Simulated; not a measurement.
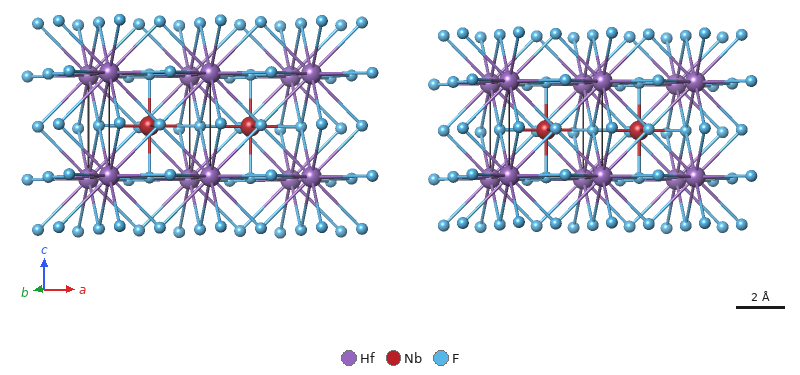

Two geometries of solid HfNbF3 (a generated structure, set up in Pm-3m) (coarse preliminary run), drawn at one scale. One is the start of a relaxation, the other its converged end. Style: ball-and-stick. Shown: the cell of the calculation, repeated 2 × 1 × 1 with one cell outlined, from a free direction.

Theory: DFT PBE, scalar-relativistic, plane waves, PAW. Set-up: plane-wave cutoff 420 eV; k-point mesh 4 × 4 × 4; occupations gaussian; smearing width 0.1 eV; collinear spin; cell and atoms relaxed; force threshold 0.04 eV/Å; at most 70 steps.

Q: Which geometry has the lower energy?

A: The left one is the relaxed one. No atom moves by more than 0.005 Å relative to the cell. The drawn cell changes as follows: a = b = c 4.007 → 4.356 Å (+8.7 %); the volume changes by +28.5 %. Some distances before and after: F–Hf 2.833 → 3.080 Å, F–Nb 2.004 → 2.178 Å. The space group stays Pm-3m (No. 221). The energy falls by 305 meV per atom in 5 accepted moves (7 points after the start). All forces vanish by symmetry, so only the cell relaxes. Pressure: 32.20 GPa at the start and 0.06 GPa at the end. At 2 points the geometry stayed and the basis and grid were re-selected for the new cell (energy shift of 36.2 meV per atom at most each time).

Limits of the set-up: the k-point mesh is coarse for a cell with partly filled bands.

The PBE cell relaxation behind this (5 atoms in its input) took 76 s of wall time on one thread of Intel Xeon at 2.5 GHz (Skylake/Cascade Lake), with a peak memory of 0.41 GiB. Command: `dft run input.yaml --threads 1 --pin off --max-ram 2560MiB --backend cpu --events-out ev --progress --plain --runs-dir out`. The host was shared, so the time is rough. The program was a development build.
